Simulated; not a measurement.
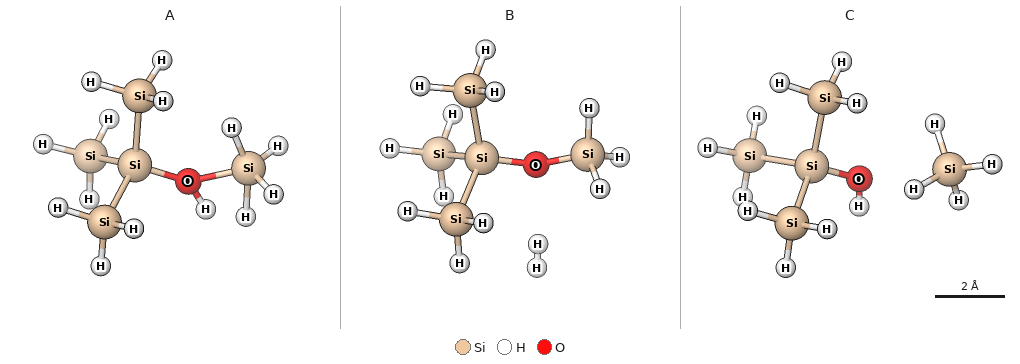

Three geometries of Si$_{5}$H$_{14}$O: a saddle point and the two relaxed ends that it joins, in shuffled order. A ball-and-stick model, seen face on. Sticks join atoms that are closer than about 1.2 times the sum of their covalent radii (a little more with hydrogen).

Stationary points at PBE0-D4/def2-TZVP, single-point energies with B2PLYP, BLYP-D4, CCSD(T)/CBS, B97M-V (def2-TZVPP where no basis is named). The energies are electronic, without zero-point or thermal terms, and both ends are the relaxed geometries reached downhill from the saddle, with any fragments still in contact. CCSD(T)/CBS stands for a frozen-core estimate: MP2 correlation extrapolated from def2-TZVPP and def2-QZVPP, CCSD(T) minus MP2 from the smaller set.

Which frame is the transition state, what reaction does it lead through, and what barrier is to be expected?

Frame A is the saddle point. Counted by bonded pieces, C holds SiH₄ + Si₄H₁₀O and B holds H₂ + Si₅H₁₂O. From C over the saddle to B, bonds form: O–Si (3.12 → 1.84 → 1.64 Å), H–H (3.09 → 1.19 → 0.75 Å). Bonds break: H–Si (1.48 → 1.72 → 4.27 Å), H–O (0.96 → 1.09 → 2.72 Å). The saddle has one imaginary mode, 1168i cm⁻¹. With B2PLYP the barrier is 158.8 kJ/mol from C and 235.9 kJ/mol from B, and B lies 77.2 kJ/mol below C.

```tsv
level	barrier from C (kJ/mol)	barrier from B (kJ/mol)	B less C (kJ/mol)
B2PLYP	158.8	235.9	−77.2
BLYP-D4	144.6	220.5	−75.9
CCSD(T)/CBS	158.4	235.9	−77.5
B97M-V	147.5	218.7	−71.2
```

Against CCSD(T)/CBS, B2PLYP comes closest on the barrier from C (+0.3 kJ/mol) and BLYP-D4 misses most (−13.8 kJ/mol).

Limits of the set-up: the start holds two separate molecules, 2.9 Å apart at their closest, whose relative position is a soft coordinate.

Run times: 11 of the runs behind this (inputs of 20 atoms) took 2.2 s to 4.6 min of wall time each (median 4.2 s), on one NVIDIA H100 GPU, with 4 threads of AMD EPYC 7R13. Of these: BLYP-D4/def2-TZVPP (3 runs), 2.2 to 3.3 s each; B97M-V/def2-TZVPP (3 runs), 2.8 to 6 s each; PBE0-D4/def2-TZVP vibrational analysis (2 runs), 1.8 to 4.6 min each. Each time covers all that its run computed. The hosts and some GPUs were shared, so the times are rough. The program was a development build.
